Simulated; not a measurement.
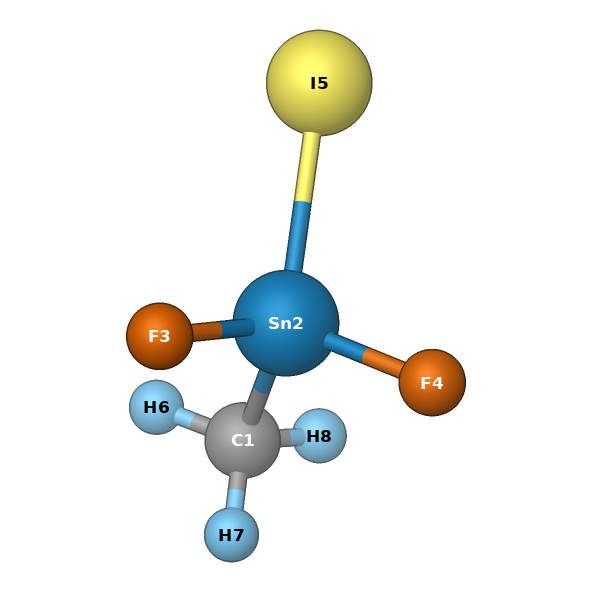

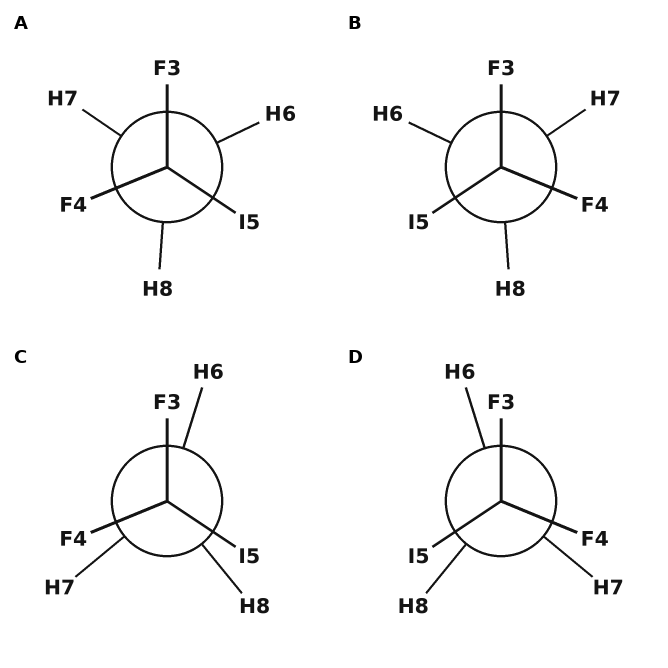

Atoms fade into the background with distance from the viewer. Bonds that would overlap in a projection are set slightly apart. Computed geometry: PBE-D4/def2-SVP optimisation. No frequency run is at hand to confirm it as a minimum.

> Which Newman projection shows the view along Sn2–C1, with Sn2 in front?

A. The torsion angle I5–Sn2–C1–H6 is −60°, synclinal (gauche).

Time and hardware: a run of the calculation behind this (8 atoms in its input) took 6.5 s of wall time on 4 threads of Arm Neoverse V2. The host was shared, so the time is rough. The program was a development build.
